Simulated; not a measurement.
**How fast states decay through BaCaH2I2**

A new crystal, BaCaH2I2: structure, gap and complex bands. It is built by putting Ca for part of the Ba in the BaHI structure of space group P4/nmm, with the volume rescaled by atomic radii. The parent structure comes from the Materials Project.

Main program and level: unnamed code; PBE DFT, plane waves, PAW files, in the first sound run; inputs show where later runs differ.

The structure was built from a prototype and need not be the compound's stable phase.

**1. The starting structure**

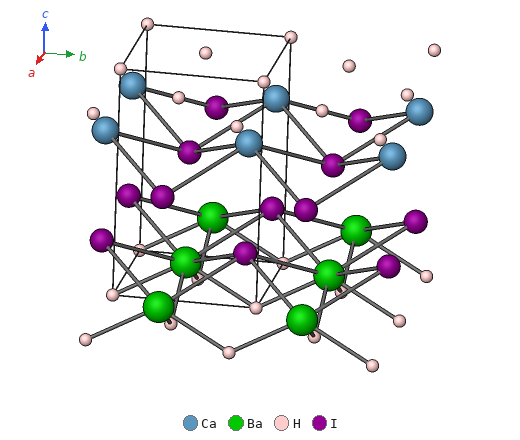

The starting structure, seen slightly off an axis (calcium blue, barium green, hydrogen pink, iodine purple). 2×2×1 cells are drawn. Bonds to atoms that aren't drawn are left out. Some periodic images of atoms are drawn too.

**2. Cell and atoms at rest**

The substituted atoms don't fit the parent's cell, so cell and atoms relax together. A small smearing keeps the run stable in case the gap closes on the way.

input.yaml reads:

```yaml
crystal:
  lattice:
    - [4.6144146402, 0.0, 0.0]
    - [0.0, 4.6144146402, 0.0]
    - [0.0, 0.0, 7.5366254836]
  atoms:
    - { symbol: Ca, position: [0.5, 0.0, 0.8268958] }
    - { symbol: Ba, position: [0.0, 0.5, 0.1731042] }
    - { symbol: H, position: [0.5, 0.5, 0.0] }
    - { symbol: H, position: [0.0, 0.0, 0.0] }
    - { symbol: I, position: [0.0, 0.5, 0.659566] }
    - { symbol: I, position: [0.5, 0.0, 0.340434] }
kpoints:
  mp_grid: { grid: [6, 6, 4] }
scf:
  occupations: { method: gaussian, width: 0.03 }
hamiltonian:
  xc: pbe
output:
  forces: true
  stress: true
relax:
  f_tol: 0.02
  max_steps: 60
  cell: {}
```

On the command line:

```
dft run input.yaml --threads 2 --pin off --max-ram 4096MiB --backend cpu --events-out ev --progress --plain --runs-dir out
```

Numbers of over 12 decimals in the logs are rounded to 6 here.

Log:

```text
Engine: dft, aarch64-unknown-linux-gnu
Pseudopotentials: kind: paw
Pseudopotential: Ca, paw, valence charge 10, recommended cutoff 420 eV (normal), Ca.paw
Pseudopotential: Ba, paw, valence charge 10, recommended cutoff 420 eV (normal), Ba.paw
Pseudopotential: H, paw, valence charge 1, recommended cutoff 420 eV (normal), H.paw
Pseudopotential: I, paw, valence charge 17, recommended cutoff 420 eV (normal), I.paw
Functional definition: PBE
  parameter kappa = 0.804
  parameter beta = 0.066725
  exchange = pbe_x(kappa = kappa, mu = beta*pi^2/3)
  correlation = pbe_c(beta = beta)
Crystal: 6 atoms, lattice volume = 160.476 Å³
Basis set: ecut = 420 eV, 3185 PW (Γ), exchange–correlation on 64×64×108 points (8 copies of the dense FFT grid, shifted against one another)
Bands: 34, of which v1, the nominal top of the filled ones, is band 28 counted from 1 (27 counted from 0)
Symmetry: 8 space group operations
Space group: P4mm (ITA 99), of the structure as read, at distance tolerance 5.4e-5 Å
k-points: 30 of 144 (time reversal used)
Non-local potential: Ca, projectors of the file, l = 0: 3, l = 1: 2, l = 2: 2
Non-local potential: Ba, projectors of the file, l = 0: 3, l = 1: 2, l = 2: 2, l = 3: 2
Non-local potential: H, projectors of the file, l = 0: 2, l = 1: 1
Non-local potential: I, projectors of the file, l = 0: 2, l = 1: 2, l = 2: 2, l = 3: 2
PAW form: soft (Blöchl's): semilocal exchange-correlation on the pseudo side does not see the compensation charge
PAW one-centre angular grid: Ca, 110 points (default); XC on 64 Gauss nodes
PAW one-centre angular grid: Ba, 194 points (default); XC on 64 Gauss nodes
PAW one-centre angular grid: H, 110 points (default); XC on 64 Gauss nodes
PAW one-centre angular grid: I, 590 points (default); XC on 64 Gauss nodes
Initial density: superposition of atomic densities (neutral atoms: chi_scale 0, normalization atom), corrected by the library's trained network
Initial wavefunctions: pseudopotential atomic-orbital guess
Functional: x = pbe(κ = 0.804, μ = 0.219515), c = pbe(β = 0.066725)
SCF iter   1: F=—  HF=-22830.492878 eV  |F-HF|=—  |Δ(HF+E_count)|=         —  Δρ=1.19e-3  dr2=3.56e-3  ethr=1.77e-3  ⟨swp⟩=11.5  Hψ=6291  notcnv=0  defer=1
preconditioner: auto → Resta (q_TF=auto, 2.289 Å⁻¹)  ε∞=3.4  [insulator: Δε(μ)=2.354 eV  Ē_g=9.557 eV  σ=0.030 eV  W_gap=1.00  n_scr=36 (ndim 8)  ℏωp=14.9 eV  f_vac=0.000  D(μ)=0.00/eV (n_scr^D=0)  ε∞_Penn≈3.4]
SCF iter   2: F=—  HF=-22830.493870 eV  |F-HF|=—  |Δ(HF+E_count)|=   9.92e-4  Δρ=6.98e-4  dr2=1.12e-3  ethr=6.37e-6  ⟨swp⟩=2.4  Hψ=2236  notcnv=0  defer=35
SCF iter   3: F=—  HF=-22830.494439 eV  |F-HF|=—  |Δ(HF+E_count)|=   5.69e-4  Δρ=2.25e-4  dr2=8.78e-5  ethr=2.01e-6  ⟨swp⟩=3.0  Hψ=1891  notcnv=0  defer=35
SCF iter   4: F=—  HF=-22830.494478 eV  |F-HF|=—  |Δ(HF+E_count)|=   3.90e-5  Δρ=7.81e-5  dr2=1.30e-5  ethr=1.57e-7  ⟨swp⟩=2.0  Hψ=1801  notcnv=0  defer=35
SCF iter   5: F=—  HF=-22830.494486 eV  |F-HF|=—  |Δ(HF+E_count)|=   8.16e-6  Δρ=1.44e-5  dr2=4.37e-7  ethr=2.33e-8  ⟨swp⟩=3.0  Hψ=1759  notcnv=0  defer=35
SCF iter   6: F=-22830.494487 eV  HF=-22830.494487 eV  |F-HF|=9.86e-10  |Δ(HF+E_count)|=   2.75e-7  Δρ=3.88e-6  dr2=2.91e-8  ethr=1.79e-10  ⟨swp⟩=5.0  Hψ=4484  notcnv=0
SCF 1 converged in 6 iterations: F = -22830.494487 eV  dr2 = 2.91e-8
  greatest PAW one-centre occupation: 0.999 electrons in one spin orbital (limit 2), on the I atom at site 5 (counted from 0), in its partial waves of l = 2
relax step   1: F+E_penalty+E_count = -22830.49448669 eV  Δ(F+E_penalty+E_count) = +0.000e0 eV  max|allowed force component| = 3.997e-1 eV/Å  Δτ_max = 0.0000 Å  P = -0.794 GPa  Ω = 160.476 Å³  (6 SCF iters, dr2 threshold 1.00e-7 eV, accepted)
Crystal: 6 atoms, lattice volume = 155.264 Å³
Basis set: ecut = 420 eV, 3033 PW (Γ), exchange–correlation on 64×64×108 points (8 copies of the dense FFT grid, shifted against one another)
Initial density: handed on by an earlier stage of this run
Initial wavefunctions: those handed on with the density
iter 1 solved again at ethr=1.00e-3 eV; its pass at ethr=3.10e-3 eV (dr2=5.63e-1 eV) is discarded
SCF iter   1: F=—  HF=-22830.758551 eV  |F-HF|=—  |Δ(HF+E_count)|=         —  Δρ=1.31e-2  dr2=5.75e-1  ethr=1.00e-3  ⟨swp⟩=1.2  Hψ=6299  notcnv=0
preconditioner: auto → Resta (q_TF=auto, 2.302 Å⁻¹)  ε∞=3.6  [insulator: Δε(μ)=2.187 eV  Ē_g=9.489 eV  σ=0.030 eV  W_gap=1.00  n_scr=36 (ndim 8)  ℏωp=15.2 eV  f_vac=0.000  D(μ)=0.00/eV (n_scr^D=0)  ε∞_Penn≈3.6]
SCF iter   2: F=—  HF=-22830.615383 eV  |F-HF|=—  |Δ(HF+E_count)|=   1.43e-1  Δρ=5.44e-3  dr2=7.77e-2  ethr=1.00e-3  ⟨swp⟩=3.7  Hψ=1692  notcnv=0
SCF iter   3: F=—  HF=-22830.594841 eV  |F-HF|=—  |Δ(HF+E_count)|=   2.05e-2  Δρ=1.45e-3  dr2=3.98e-3  ethr=1.39e-4  ⟨swp⟩=4.1  Hψ=1904  notcnv=0  defer=19
SCF iter   4: F=—  HF=-22830.593954 eV  |F-HF|=—  |Δ(HF+E_count)|=   8.87e-4  Δρ=2.68e-4  dr2=1.28e-4  ethr=7.10e-6  ⟨swp⟩=2.1  Hψ=1943  notcnv=0  defer=23
SCF iter   5: F=—  HF=-22830.593986 eV  |F-HF|=—  |Δ(HF+E_count)|=   3.23e-5  Δρ=6.81e-5  dr2=6.82e-6  ethr=2.29e-7  ⟨swp⟩=2.4  Hψ=1786  notcnv=0  defer=23
SCF iter   6: F=-22830.593992 eV  HF=-22830.593992 eV  |F-HF|=7.65e-8  |Δ(HF+E_count)|=   5.91e-6  Δρ=1.66e-5  dr2=4.49e-7  ethr=1.07e-9  ⟨swp⟩=5.3  Hψ=4522  notcnv=0
SCF 2 converged in 6 iterations: F = -22830.593992 eV  dr2 = 4.49e-7
relax step   2: F+E_penalty+E_count = -22830.59399193 eV  Δ(F+E_penalty+E_count) = -9.951e-2 eV  max|allowed force component| = 2.813e-1 eV/Å  Δτ_max = 0.1867 Å  P = +0.116 GPa  Ω = 155.264 Å³  energy of the carried Pulay correction = +1.049e-3 eV  (6 SCF iters, dr2 threshold 6.00e-7 eV, accepted)
Crystal: 6 atoms, lattice volume = 155.664 Å³
iter 1 solved again at ethr=1.18e-4 eV; its pass at ethr=3.10e-3 eV (dr2=6.60e-2 eV) is discarded
SCF iter   1: F=—  HF=-22830.649514 eV  |F-HF|=—  |Δ(HF+E_count)|=         —  Δρ=4.44e-3  dr2=5.96e-2  ethr=1.18e-4  ⟨swp⟩=2.1  Hψ=6143  notcnv=0
preconditioner: auto → Resta (q_TF=auto, 2.301 Å⁻¹)  ε∞=3.4  [insulator: Δε(μ)=2.353 eV  Ē_g=9.779 eV  σ=0.030 eV  W_gap=1.00  n_scr=36 (ndim 8)  ℏωp=15.2 eV  f_vac=0.000  D(μ)=0.00/eV (n_scr^D=0)  ε∞_Penn≈3.4]
SCF iter   2: F=—  HF=-22830.634016 eV  |F-HF|=—  |Δ(HF+E_count)|=   1.55e-2  Δρ=1.81e-3  dr2=6.73e-3  ethr=1.06e-4  ⟨swp⟩=3.1  Hψ=2006  notcnv=0
SCF iter   3: F=—  HF=-22830.632235 eV  |F-HF|=—  |Δ(HF+E_count)|=   1.78e-3  Δρ=5.59e-4  dr2=4.61e-4  ethr=1.20e-5  ⟨swp⟩=2.6  Hψ=1937  notcnv=0
SCF iter   4: F=—  HF=-22830.632143 eV  |F-HF|=—  |Δ(HF+E_count)|=   9.22e-5  Δρ=8.49e-5  dr2=1.42e-5  ethr=8.23e-7  ⟨swp⟩=2.0  Hψ=1657  notcnv=0
[...]
relax step   7: F+E_penalty+E_count = -22830.71922031 eV  Δ(F+E_penalty+E_count) = -3.720e-4 eV  max|allowed force component| = 9.068e-2 eV/Å  Δτ_max = 0.0486 Å  P = -0.138 GPa  Ω = 167.844 Å³  energy of the carried Pulay correction = -1.427e-3 eV  (7 SCF iters, dr2 threshold 3.39e-7 eV, accepted)
relax step   8: F+E_penalty+E_count = -22830.72118206 eV  Δ(F+E_penalty+E_count) = -1.962e-3 eV  max|allowed force component| = 1.816e-2 eV/Å  Δτ_max = 0.0168 Å  P = +0.010 GPa  Ω = 166.698 Å³  energy of the carried Pulay correction = -1.209e-3 eV  (6 SCF iters, dr2 threshold 5.14e-7 eV, accepted)
relax step   9: F+E_penalty+E_count = -22830.72136671 eV  Δ(F+E_penalty+E_count) = -1.846e-4 eV  max|allowed force component| = 3.599e-3 eV/Å  Δτ_max = 0.0052 Å  P = -0.003 GPa  Ω = 166.498 Å³  energy of the carried Pulay correction = -1.171e-3 eV  (8 SCF iters, accepted)
relax step  10: F+E_penalty+E_count = -22830.72138727 eV  Δ(F+E_penalty+E_count) = -2.057e-5 eV  max|allowed force component| = 7.576e-4 eV/Å  Δτ_max = 0.0028 Å  P = +0.000 GPa  Ω = 166.604 Å³  energy of the carried Pulay correction = -1.191e-3 eV  (8 SCF iters, accepted)
relax step  11: F+E_penalty+E_count = -22830.73715295 eV  Δ(F+E_penalty+E_count) = -1.577e-2 eV  max|allowed force component| = 1.699e-3 eV/Å  Δτ_max = 0.0000 Å  P = +0.145 GPa  Ω = 166.604 Å³  stress off target by 4.13e-1 GPa  SCF on the basis re-selected at this cell (its energy is not comparable with the rows above)  (7 SCF iters)
relax step  12: F+E_penalty+E_count = -22830.74603421 eV  Δ(F+E_penalty+E_count) = -8.881e-3 eV  max|allowed force component| = 2.534e-2 eV/Å  Δτ_max = 0.0333 Å  P = +0.066 GPa  Ω = 169.546 Å³  energy of the carried Pulay correction = -5.848e-4 eV  (6 SCF iters, dr2 threshold 4.27e-7 eV, accepted)
relax step  13: F+E_penalty+E_count = -22830.75216936 eV  Δ(F+E_penalty+E_count) = -6.135e-3 eV  max|allowed force component| = 1.408e-2 eV/Å  Δτ_max = 0.0558 Å  P = +0.107 GPa  Ω = 173.874 Å³  energy of the carried Pulay correction = -1.525e-3 eV  (7 SCF iters, dr2 threshold 1.42e-7 eV, accepted)
relax step  14: F+E_penalty+E_count = -22830.75276766 eV  Δ(F+E_penalty+E_count) = -5.983e-4 eV  max|allowed force component| = 1.227e-2 eV/Å  Δτ_max = 0.0313 Å  P = +0.040 GPa  Ω = 176.406 Å³  energy of the carried Pulay correction = -2.114e-3 eV  (7 SCF iters, dr2 threshold 3.55e-8 eV, accepted)
relax step  15: F+E_penalty+E_count = -22830.75239818 eV  Δ(F+E_penalty+E_count) = +3.695e-4 eV  max|allowed force component| = 3.002e-2 eV/Å  Δτ_max = 0.0238 Å  P = -0.019 GPa  Ω = 178.219 Å³  energy of the carried Pulay correction = -2.554e-3 eV  (8 SCF iters, dr2 threshold 6.57e-9 eV, accepted)
relax step  16: F+E_penalty+E_count = -22830.75261338 eV  Δ(F+E_penalty+E_count) = -2.152e-4 eV  max|allowed force component| = 5.274e-3 eV/Å  Δτ_max = 0.0041 Å  P = +0.004 GPa  Ω = 178.023 Å³  energy of the carried Pulay correction = -2.507e-3 eV  (5 SCF iters, dr2 threshold 5.63e-8 eV, accepted)
Basis set: ecut = 420 eV, 3449 PW (Γ), exchange–correlation on 60×60×144 points (8 copies of the dense FFT grid, shifted against one another)
iter 1 solved again at ethr=1.75e-6 eV; its pass at ethr=3.10e-3 eV (dr2=9.78e-4 eV) is discarded
SCF iter   1: F=—  HF=-22830.729749 eV  |F-HF|=—  |Δ(HF+E_count)|=         —  Δρ=8.32e-4  dr2=3.45e-5  ethr=1.75e-6  ⟨swp⟩=3.1  Hψ=8839  notcnv=0
preconditioner: auto → Resta (q_TF=auto, 2.250 Å⁻¹)  ε∞=3.1  [insulator: Δε(μ)=2.963 eV  Ē_g=9.698 eV  σ=0.030 eV  W_gap=1.00  n_scr=38 (ndim 8)  ℏωp=14.2 eV  f_vac=0.115  D(μ)=0.00/eV (n_scr^D=0)  ε∞_Penn≈3.1]
SCF iter   2: F=—  HF=-22830.748635 eV  |F-HF|=—  |Δ(HF+E_count)|=   1.89e-2  Δρ=4.19e-4  dr2=7.91e-6  ethr=6.17e-8  ⟨swp⟩=2.3  Hψ=1499  notcnv=0
SCF iter   3: F=—  HF=-22830.755808 eV  |F-HF|=—  |Δ(HF+E_count)|=   7.17e-3  Δρ=4.48e-5  dr2=3.64e-7  ethr=1.41e-8  ⟨swp⟩=2.0  Hψ=1541  notcnv=0
SCF iter   4: F=—  HF=-22830.755888 eV  |F-HF|=—  |Δ(HF+E_count)|=   8.01e-5  Δρ=4.76e-6  dr2=1.57e-8  ethr=6.50e-10  ⟨swp⟩=2.1  Hψ=1686  notcnv=0
SCF iter   5: F=—  HF=-22830.755888 eV  |F-HF|=—  |Δ(HF+E_count)|=   5.82e-7  Δρ=1.02e-6  dr2=2.12e-9  ethr=2.81e-11  ⟨swp⟩=2.0  Hψ=1860  notcnv=0
SCF iter   6: F=—  HF=-22830.755888 eV  |F-HF|=—  |Δ(HF+E_count)|=   8.40e-9  Δρ=3.11e-7  dr2=3.48e-10  ethr=3.78e-12  ⟨swp⟩=2.2  Hψ=1728  notcnv=0
SCF iter   7: F=-22830.755888 eV  HF=-22830.755888 eV  |F-HF|=6.18e-11  |Δ(HF+E_count)|=  4.40e-10  Δρ=9.01e-8  dr2=2.57e-11  ethr=1.00e-12  ⟨swp⟩=5.0  Hψ=4421  notcnv=0
SCF 17 converged in 7 iterations: F = -22830.755888 eV  dr2 = 2.57e-11
relax step  17: F+E_penalty+E_count = -22830.75588823 eV  Δ(F+E_penalty+E_count) = -3.275e-3 eV  max|allowed force component| = 5.097e-3 eV/Å  Δτ_max = 0.0000 Å  P = +0.008 GPa  Ω = 178.023 Å³  stress off target by 3.44e-2 GPa  SCF on the basis re-selected at this cell (its energy is not comparable with the rows above)  (7 SCF iters)
basis re-selected at this cell: Δ(F+E_penalty+E_count) = -3.275e-3 eV, ΔP = +0.004 GPa vs the last step (what re-selecting the basis moved, of the pressure what is left beyond the Pulay correction that the steps carried, after the strain that the cell walked since its last selection, with what the two solves' SCF thresholds leave and, on support functions, any second-order correction that the steps lacked; it is no measure of the basis error at this ecutwfc). The dense FFT grid was sized anew with the basis: this SCF ran on 30×30×72 points, the steps before it on 30×30×60, so part of this shift can come from that change (see relax.cell in the input reference). [rest of the remark cut]
SCF converged after 7 iterations
Free energy (F): -22830.755888 eV
Harris-Foulkes:  -22830.755888 eV  (|F-HF|=6.18e-11)
Internal energy: -22830.755888 eV  (E = F + TS)
E sigma→0 (E₀):  -22830.755888 eV
Fermi energy:    5.797887 eV
--- Per-component energies (eV) ---
  E_band       = -1016.371152
  E_kinetic    = 850.092625
  E_local      = -5550.676589  (includes V_loc(G=0)·N_el)
  E_nonlocal   = -57.823767
  E_hartree    = 2633.384406
  E_xc         = -580.259231
  E_vxc        = -588.278177  (∫ρ·V_xc dr)
  E_paw        = -15718.602165  (= ΣΔE_a)
  E_vpaw       = -936.451751  (= ΣTr[D̂ρ^β])
  E_aug_tail   = -0.002376  (compensation charges beyond the density's cutoff)
  E_ewald      = -4406.868791
  E_smearing   = -0.000000  (= −TS)
  E_closure    = 0.000000  (closes the sum)
  Σ components = -22830.755888   (vs F -22830.755888, Δ=0.00e0)
--- Forces (eV/Å), atoms counted from 1 ---
  atom   1  Ca    -0.00000000     0.00000000    -0.00043136
  atom   2  Ba     0.00000000     0.00000000     0.00509695
  atom   3  H     -0.00000000     0.00000000    -0.00203911
  atom   4  H      0.00000000    -0.00000000    -0.00203911
  atom   5  I     -0.00000000     0.00000000    -0.00033432
  atom   6  I     -0.00000000    -0.00000000    -0.00025584
  max |Σ_I F_I| component: 2.79e-6 eV/Å
--- Stress (GPa, compression-positive) ---
       -0.005636      -0.000000       0.000000
       -0.000000      -0.005636      -0.000000
        0.000000      -0.000000       0.034411
  P = ⅓ Tr σ = 0.0077 GPa (0.077 kbar)
--- Relaxed structure (15 steps of the walk, 15 accepted, 2 SCFs on fresh bases) ---
  F+E_penalty+E_count = -22830.75588823 eV   max|allowed force component| = 5.097e-3 eV/Å   (the final SCF, on the basis selected at the relaxed cell)
  cell:  # Å, volume = 178.0230 Å³
    - [4.284950, 0, 2.294166217145263e-16]
    - [0, 4.284950, 0]
    - [3.7470129851620354e-16, 0, 9.695820]
  atoms:
    - { symbol: Ca, position: [0.5, 0, 0.861984] }
    - { symbol: Ba, position: [-1.0346447361561729e-17, 0.500000, 0.140499] }
    - { symbol: H, position: [0.500000, 0.500000, -0.015312] }
    - { symbol: H, position: [-4.858989090682477e-18, 0, -0.015312] }
    - { symbol: I, position: [1.5799472224299118e-17, 0.500000, 0.709355] }
    - { symbol: I, position: [0.500000, 0, 0.318786] }
```

Wall time 2.4 min (2 threads of Arm Neoverse V1, shared host); peak memory 0.5 GiB.

Step by step:

| step | energy less that of the first step (eV) | largest force component (eV/Å) | pressure (GPa) | volume (Å³) |
| --- | --- | --- | --- | --- |
| 1 | 0.0000 | 0.3997 | -0.79 | 160.48 |
| 2 | -0.0995 | 0.2813 | 0.12 | 155.26 |
| 3 | -0.1377 | 0.0355 | 0.15 | 155.66 |
| 4 | -0.1709 | 0.1083 | -0.30 | 160.31 |
| 5 | -0.2052 | 0.1077 | 0.27 | 160.74 |
| 6 | -0.2244 | 0.0736 | 0.25 | 164.21 |
| 7 | -0.2247 | 0.0907 | -0.14 | 167.84 |
| 8 | -0.2267 | 0.0182 | 0.01 | 166.70 |
| 9 | -0.2269 | 0.0036 | 0.00 | 166.50 |
| 10 | -0.2269 | 0.0008 | 0.00 | 166.60 |
| 11* | -0.2427 | 0.0017 | 0.14 | 166.60 |
| 12 | -0.2515 | 0.0253 | 0.07 | 169.55 |
| 13 | -0.2577 | 0.0141 | 0.11 | 173.87 |
| 14 | -0.2583 | 0.0123 | 0.04 | 176.41 |
| 15 | -0.2579 | 0.0300 | -0.02 | 178.22 |
| 16 | -0.2581 | 0.0053 | 0.00 | 178.02 |
| 17* | -0.2614 | 0.0051 | 0.01 | 178.02 |

Relaxation steps marked * repeat the geometry before them on a plane-wave basis chosen anew for their cell, so energy and pressure can jump there.

The run keeps the 8 symmetry operations that it works with, so distortions that break them were not tested.

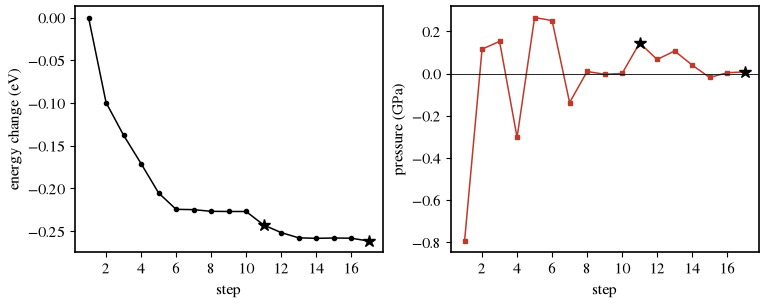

Energy and pressure along the relaxation. Stars mark steps on a basis chosen anew.

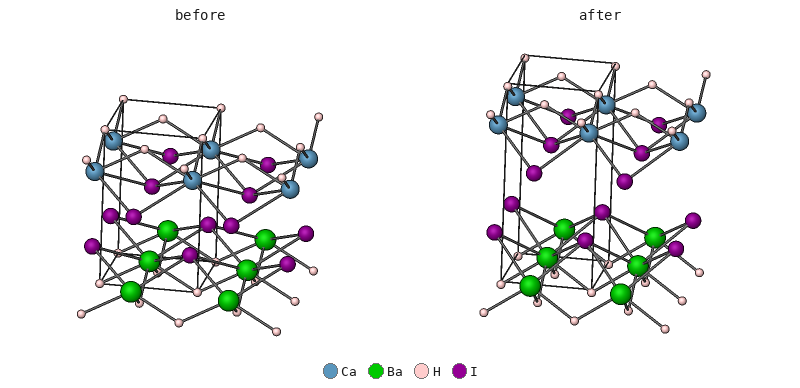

The structure before and after the relaxation, drawn at the same scale.

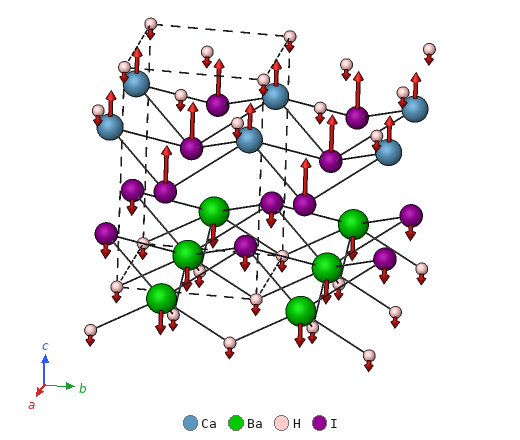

Displacements in the relaxation, exaggerated, measured against the changing cell; the longest in the cell stands for 0.48 Å. Bonds to atoms that aren't drawn are left out. 2×2×1 cells are drawn. Some periodic images of atoms are drawn too.

| cell as run | before | after | change |
| --- | --- | --- | --- |
| a (Å) | 4.614 | 4.285 | -7.1 % |
| b (Å) | 4.614 | 4.285 | -7.1 % |
| c (Å) | 7.537 | 9.696 | +28.6 % |
| volume (Å³/atom) | 26.75 | 29.67 | +10.9 % |

The atoms that moved most (Å, as changes of fractional coordinates times the final cell):

| atom | dx | dy | dz | length |
| --- | --- | --- | --- | --- |
| I5 | 0.000 | 0.000 | 0.483 | 0.483 |
| Ca1 | 0.000 | 0.000 | 0.340 | 0.340 |
| Ba2 | 0.000 | 0.000 | -0.316 | 0.316 |
| I6 | 0.000 | 0.000 | -0.210 | 0.210 |
| H4 | 0.000 | 0.000 | -0.148 | 0.148 |
| H3 | 0.000 | 0.000 | -0.148 | 0.148 |

This step gave:

* free energy: -22830.7559 eV
* Fermi energy: 5.798 eV
* pressure: 0.007713 GPa

The largest force component on a free atom ends at 0.0051 eV/Å.

(Part 1 of 3 ends here.)

[Logs are printed without paths, hosts, clocks, repeated set-up lines and the standing remarks that a program may print on its own settings, such as how far it seeks lower states.]

[Hosts, paths, dates, database ids (printed as entryN), source tags and the programs' standing remarks are cut or masked in the printed files.]

[New means built here by substitution; the compound itself may be known and measured.]
